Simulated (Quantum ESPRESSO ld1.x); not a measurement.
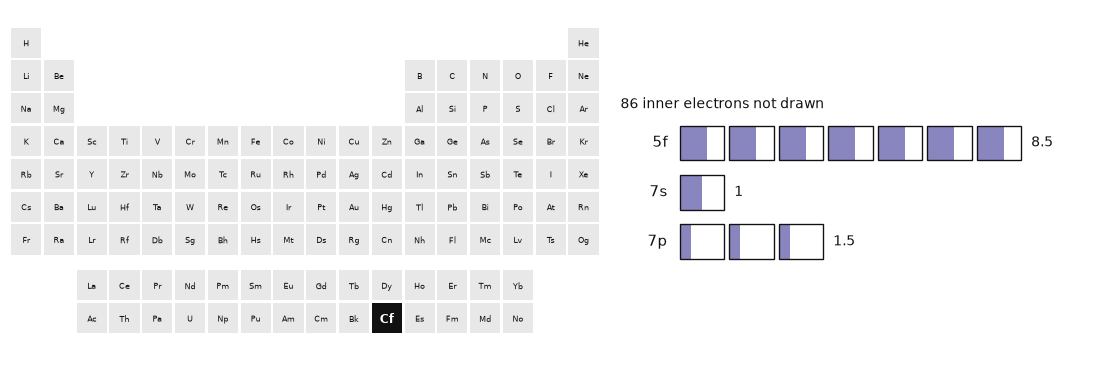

*Left, the place of californium in the periodic table; right, the outer shells as the input fills them: a box for each of the 2l + 1 orbitals, shaded by the share of the shell that is filled, with the electron count at the right.*

# Run report: Cf⁺, atomic calculation

The californium ion Cf⁺ in the configuration [Rn] 5f8.5 7s1 7p1.5 (5f5/2: 6, 5f7/2: 2.5, 7p1/2: 1.5). Computed at this level: Dirac Kohn-Sham, revPBE, spin-unpolarised, spherical densities, point nucleus (Quantum ESPRESSO ld1.x 7.5).

### Key numbers

```tsv
quantity	value
outcome	converged
total energy	−33109.2544 hartree
kinetic energy	42299.0185 hartree
electron–nucleus energy	−87038.6143 hartree
Hartree energy	12170.0630 hartree
exchange–correlation energy	−539.721605 hartree
radius at density 0.001 e/bohr³	5.09 bohr
SCF iterations	30
hardware	1 CPU thread, shared host
wall time	1.4 s
```

### The input
```
 &input
    atom='Cf',
    iswitch=1,
    rel=2,
    dft='REVPBE',
    config='[Rn] 5f8.5 7s1 7p1.5',
    rel_dist='energy',
    verbosity='high',
    lsmall=.true.,
    prefix='ld1',
    max_out_wfc=37,
    file_charge='ld1.rho',
 /
```

### Output
```
     Program LD1 v.7.5 starts

     --------------------------- All-electron run ----------------------------

     dirac relativistic calculation

     atomic number is 98.00
     dft =REVPBE   lsd =0 sic =0 latt =0  beta=0.20 tr2=1.0E-14
     Exchange-correlation= REVPBE
                           (   1   4   4   4   0   0   0)
     mesh =2149 r(mesh) =  99.38811 a.u. xmin = -8.00 dx = 0.00800
     1 Ry =  13.60569312 eV, c = 137.03599908

     n l j   nl                  e(Ry)          e(Ha)          e(eV)
     Spin orbit split results
     1 0 0.5 1S 1( 2.00)   -9957.137563082   -4978.568781541-135473.7580667
     2 0 0.5 2S 1( 2.00)   -1906.513366897    -953.256683449 -25939.4358049
     2 1 0.5 2P 1( 2.00)   -1840.967756549    -920.483878275 -25047.6423449
     2 1 1.5 2P 1( 4.00)   -1453.408032270    -726.704016135 -19774.6236696
     3 0 0.5 3S 1( 2.00)    -491.691171619    -245.845585810  -6689.7991923
     3 1 0.5 3P 1( 2.00)    -462.107576796    -231.053788398  -6287.2938797
     3 1 1.5 3P 1( 4.00)    -371.314038549    -185.657019274  -5051.9848608
     4 0 0.5 4S 1( 2.00)    -130.699272678     -65.349636339  -1778.2541955
     4 1 0.5 4P 1( 2.00)    -117.165298554     -58.582649277  -1594.1150968
     4 1 1.5 4P 1( 4.00)     -92.745909476     -46.372954738  -1261.8723827
     3 2 1.5 3D 1( 4.00)    -326.099998108    -163.049999054  -4436.8165017
     3 2 2.5 3D 1( 6.00)    -308.419839201    -154.209919600  -4196.2656852
     5 0 0.5 5S 1( 2.00)     -30.747290148     -15.373645074   -418.3381941
     5 1 0.5 5P 1( 2.00)     -25.259145561     -12.629572780   -343.6681830
     5 1 1.5 5P 1( 4.00)     -19.052879673      -9.526439837   -259.2276339
     4 2 1.5 4D 1( 4.00)     -71.722892959     -35.861446479   -975.8396715
     4 2 2.5 4D 1( 6.00)     -67.348004907     -33.674002453   -916.3162872
     6 0 0.5 6S 1( 2.00)      -5.274568259      -2.637284129    -71.7641571
     5 2 1.5 5D 1( 4.00)     -11.100928188      -5.550464094   -151.0358223
     5 2 2.5 5D 1( 6.00)     -10.176515624      -5.088257812   -138.4585486
     4 3 2.5 4F 1( 6.00)     -39.656029888     -19.828014944   -539.5477731
     4 3 3.5 4F 1( 8.00)     -38.457023930     -19.228511965   -523.2344660
     6 1 0.5 6P 1( 2.00)      -3.620361218      -1.810180609    -49.2575237
     6 1 1.5 6P 1( 4.00)      -2.584775751      -1.292387875    -35.1676657
     5 3 2.5 5F 1( 6.00)      -1.560649382      -0.780324691    -21.2337166
     5 3 3.5 5F 1( 2.50)      -1.430816859      -0.715408430    -19.4672551
     7 0 0.5 7S 1( 1.00)      -0.901734068      -0.450867034    -12.2687170
     7 1 0.5 7P 1( 1.50)      -0.592944462      -0.296472231     -8.0674204
     7 1 1.5 7P 1( 0.00)      -0.483863642      -0.241931821     -6.5833002
     Averaged results
     1 0     1S 1( 2.00)   -9957.137563082   -4978.568781541-135473.7580667
     2 0     2S 1( 2.00)   -1906.513366897    -953.256683449 -25939.4358049
     2 1     2P 1( 6.00)   -1582.594607030    -791.297303515 -21532.2965614
     3 0     3S 1( 2.00)    -491.691171619    -245.845585810  -6689.7991923
     3 1     3P 1( 6.00)    -401.578551298    -200.789275649  -5463.7545337
     4 0     4S 1( 2.00)    -130.699272678     -65.349636339  -1778.2541955
     4 1     4P 1( 6.00)    -100.885705835     -50.442852917  -1372.6199541
     3 2     3D 1(10.00)    -315.491902763    -157.745951382  -4292.4860118
     5 0     5S 1( 2.00)     -30.747290148     -15.373645074   -418.3381941
     5 1     5P 1( 6.00)     -21.121634969     -10.560817485   -287.3744836
     4 2     4D 1(10.00)     -69.097960128     -34.548980064   -940.1256409
     6 0     6S 1( 2.00)      -5.274568259      -2.637284129    -71.7641571
     5 2     5D 1(10.00)     -10.546280649      -5.273140325   -143.4894581
     4 3     4F 1(14.00)     -38.970883626     -19.485441813   -530.2258833
     6 1     6P 1( 6.00)      -2.929970906      -1.464985453    -39.8642850
     5 3     5F 1( 8.50)      -1.486459369      -0.743229684    -20.2243100
     7 0     7S 1( 1.00)      -0.901734068      -0.450867034    -12.2687170
     7 1     7P 1( 1.50)      -0.520223915      -0.260111958     -7.0780069

     final scf error:  5.4E-15 reached in  30 iterations

     Etot =  -66218.508867 Ry,  -33109.254434 Ha, -900948.710707 eV

     Ekin =   84598.036962 Ry,   42299.018481 Ha, 1151014.929712 eV
     Encl = -174077.228586 Ry,  -87038.614293 Ha,-2368441.351848 eV
     Eh   =   24340.125967 Ry,   12170.062984 Ha,  331164.284484 eV
     Exc  =   -1079.443210 Ry,    -539.721605 Ha,  -14686.573054 eV

     normalization and overlap integrals

     s(1S/1S) =  1.000000  <r> =   0.0124  <r2> =    0.0002  r(max) =   0.0072
     LC norm =  0.85143480 + SC norm =  0.14856520 =  1.00000000
     s(1S/2S) = -0.000000
     s(1S/3S) = -0.000000
     s(1S/4S) =  0.000000
     s(1S/5S) = -0.000000
     s(1S/6S) = -0.000000
     s(1S/7S) = -0.000000
     s(2S/2S) =  1.000000  <r> =   0.0511  <r2> =    0.0032  r(max) =   0.0438
     LC norm =  0.96454709 + SC norm =  0.03545291 =  1.00000000
     s(2S/3S) = -0.000000
     s(2S/4S) = -0.000000
     s(2S/5S) =  0.000000
     s(2S/6S) = -0.000000
     s(2S/7S) = -0.000000
     s(2P/2P) =  1.000000  <r> =   0.0410  <r2> =    0.0022  r(max) =   0.0315
     LC norm =  0.96443762 + SC norm =  0.03556238 =  1.00000000
     s(2P/3P) =  0.000000
     s(2P/4P) =  0.000000
     s(2P/5P) =  0.000000
     s(2P/6P) =  0.000000
     s(2P/7P) =  0.000000
     s(2P/2P) =  1.000000  <r> =   0.0521  <r2> =    0.0033  r(max) =   0.0404
     LC norm =  0.97080076 + SC norm =  0.02919924 =  1.00000000
     s(2P/3P) =  0.000000
     s(2P/4P) =  0.000000
     s(2P/5P) =  0.000000
     s(2P/6P) =  0.000000
     s(2P/7P) =  0.000000
     s(3S/3S) =  1.000000  <r> =   0.1334  <r2> =    0.0205  r(max) =   0.1238
     LC norm =  0.98772773 + SC norm =  0.01227227 =  1.00000000
     s(3S/4S) =  0.000000
     s(3S/5S) =  0.000000
     s(3S/6S) =  0.000000
     s(3S/7S) =  0.000000
     s(3P/3P) =  1.000000  <r> =   0.1249  <r2> =    0.0184  r(max) =   0.1152
     LC norm =  0.98778064 + SC norm =  0.01221936 =  1.00000000
     s(3P/4P) =  0.000000
     s(3P/5P) =  0.000000
     s(3P/6P) =  0.000000
     s(3P/7P) =  0.000000
     s(3P/3P) =  1.000000  <r> =   0.1448  <r2> =    0.0244  r(max) =   0.1341
     LC norm =  0.98966034 + SC norm =  0.01033966 =  1.00000000
     s(3P/4P) =  0.000000
     s(3P/5P) =  0.000000
     s(3P/6P) =  0.000000
     s(3P/7P) =  0.000000
     s(4S/4S) =  1.000000  <r> =   0.2883  <r2> =    0.0940  r(max) =   0.2756
     LC norm =  0.99543683 + SC norm =  0.00456317 =  1.00000000
     s(4S/5S) =  0.000000
     s(4S/6S) =  0.000000
     s(4S/7S) =  0.000000
     s(4P/4P) =  1.000000  <r> =   0.2858  <r2> =    0.0931  r(max) =   0.2712
     LC norm =  0.99554566 + SC norm =  0.00445434 =  1.00000000
     s(4P/5P) =  0.000000
     s(4P/6P) =  0.000000
     s(4P/7P) =  0.000000
     s(4P/4P) =  1.000000  <r> =   0.3240  <r2> =    0.1192  r(max) =   0.3082
     LC norm =  0.99626704 + SC norm =  0.00373296 =  1.00000000
     s(4P/5P) =  0.000000
     s(4P/6P) =  0.000000
     s(4P/7P) =  0.000000
     s(3D/3D) =  1.000000  <r> =   0.1244  <r2> =    0.0182  r(max) =   0.1030
     LC norm =  0.98976471 + SC norm =  0.01023529 =  1.00000000
     s(3D/4D) =  0.000000
     s(3D/5D) =  0.000000
     s(3D/3D) =  1.000000  <r> =   0.1301  <r2> =    0.0197  r(max) =   0.1072
     LC norm =  0.99021301 + SC norm =  0.00978699 =  1.00000000
     s(3D/4D) =  0.000000
     s(3D/5D) =  0.000000
     s(5S/5S) =  1.000000  <r> =   0.5894  <r2> =    0.3885  r(max) =   0.5661
     LC norm =  0.99844219 + SC norm =  0.00155781 =  1.00000000
     s(5S/6S) =  0.000000
     s(5S/7S) =  0.000000
     s(5P/5P) =  1.000000  <r> =   0.6087  <r2> =    0.4163  r(max) =   0.5752
     LC norm =  0.99854657 + SC norm =  0.00145343 =  1.00000000
     s(5P/6P) =  0.000000
     s(5P/7P) =  0.000000
     s(5P/5P) =  1.000000  <r> =   0.6890  <r2> =    0.5329  r(max) =   0.6486
     LC norm =  0.99881251 + SC norm =  0.00118749 =  1.00000000
     s(5P/6P) =  0.000000
     s(5P/7P) =  0.000000
     s(4D/4D) =  1.000000  <r> =   0.3182  <r2> =    0.1167  r(max) =   0.2961
     LC norm =  0.99648335 + SC norm =  0.00351665 =  1.00000000
     s(4D/5D) =  0.000000
     s(4D/4D) =  1.000000  <r> =   0.3293  <r2> =    0.1247  r(max) =   0.3058
     LC norm =  0.99665092 + SC norm =  0.00334908 =  1.00000000
     s(4D/5D) = -0.000000
     s(6S/6S) =  1.000000  <r> =   1.2842  <r2> =    1.8411  r(max) =   1.1818
     LC norm =  0.99961127 + SC norm =  0.00038873 =  1.00000000
     s(6S/7S) =  0.000000
     s(5D/5D) =  1.000000  <r> =   0.7563  <r2> =    0.6493  r(max) =   0.6914
     LC norm =  0.99902326 + SC norm =  0.00097674 =  1.00000000
     s(5D/5D) =  1.000000  <r> =   0.7837  <r2> =    0.6973  r(max) =   0.7139
     LC norm =  0.99908146 + SC norm =  0.00091854 =  1.00000000
     s(4F/4F) =  1.000000  <r> =   0.3132  <r2> =    0.1142  r(max) =   0.2564
     LC norm =  0.99699336 + SC norm =  0.00300664 =  1.00000000
     s(4F/5F) =  0.000000
     s(4F/4F) =  1.000000  <r> =   0.3185  <r2> =    0.1179  r(max) =   0.2605
     LC norm =  0.99706249 + SC norm =  0.00293751 =  1.00000000
     s(4F/5F) = -0.000000
     s(6P/6P) =  1.000000  <r> =   1.4211  <r2> =    2.2672  r(max) =   1.2802
     LC norm =  0.99968476 + SC norm =  0.00031524 =  1.00000000
     s(6P/7P) =  0.000000
     s(6P/6P) =  1.000000  <r> =   1.6627  <r2> =    3.1085  r(max) =   1.4785
     LC norm =  0.99977008 + SC norm =  0.00022992 =  1.00000000
     s(6P/7P) = -0.000000
     s(5F/5F) =  1.000000  <r> =   1.1023  <r2> =    1.4680  r(max) =   0.8582
     LC norm =  0.99950606 + SC norm =  0.00049394 =  1.00000000
     s(5F/5F) =  1.000000  <r> =   1.1338  <r2> =    1.5583  r(max) =   0.8720
     LC norm =  0.99952896 + SC norm =  0.00047104 =  1.00000000
     s(7S/7S) =  1.000000  <r> =   3.2713  <r2> =   11.9540  r(max) =   2.9184
     LC norm =  0.99994135 + SC norm =  0.00005865 =  1.00000000
     s(7P/7P) =  1.000000  <r> =   3.9447  <r2> =   17.4373  r(max) =   3.4800
     LC norm =  0.99996086 + SC norm =  0.00003914 =  1.00000000
     s(7P/7P) =  1.000000  <r> =   4.5322  <r2> =   22.9959  r(max) =   4.0190
     LC norm =  0.99996933 + SC norm =  0.00003067 =  1.00000000

     LC charge = 96.11859239 + SC charge =  0.88140761 = 97.00000000

     ------------------------ End of All-electron run ------------------------
```

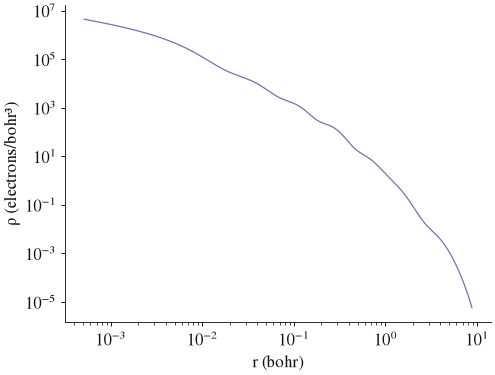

*The electron density ρ(r) on a logarithmic scale.*

The density falls from 4.4×10⁶ electrons/bohr³ at the inner end (r = 0.00051 bohr) to 0.001 at r = 5.09 bohr, a common measure of the size of an atom or ion. The steps in the slope mark the shells; the radial density has its minima at 0.016, 0.067 and 0.19 bohr.

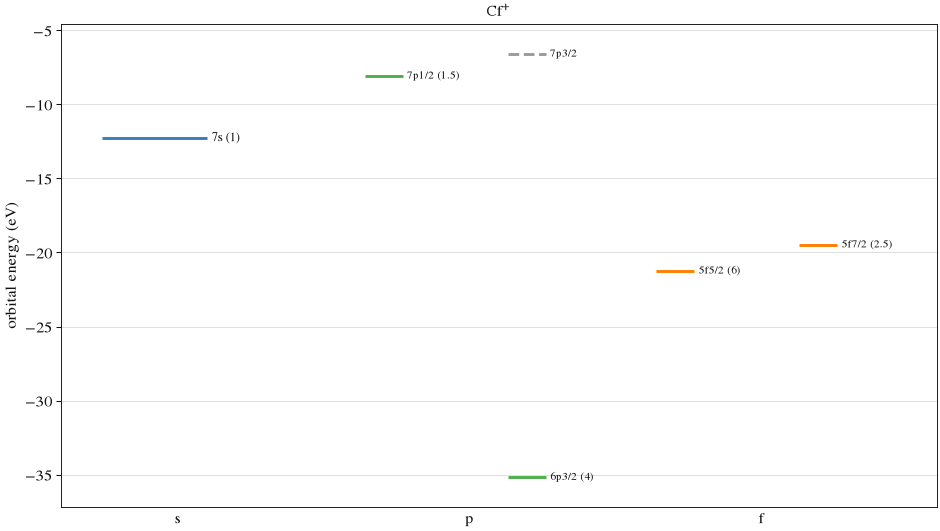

*The outer levels are drawn (occupations in brackets, the lower j at the left of each column, empty levels dashed).*

The highest occupied level is 7p1/2 at −8.07 eV. From the top down the occupied levels run 7p1/2 (−8.07 eV), 7s (−12.3 eV), 5f7/2 (−19.5 eV), 5f5/2 (−21.2 eV), 6p3/2 (−35.2 eV). The lowest empty level drawn is 7p3/2 at −6.58 eV. Spin-orbit splittings: 7p 1.48 eV, 5f 1.77 eV.
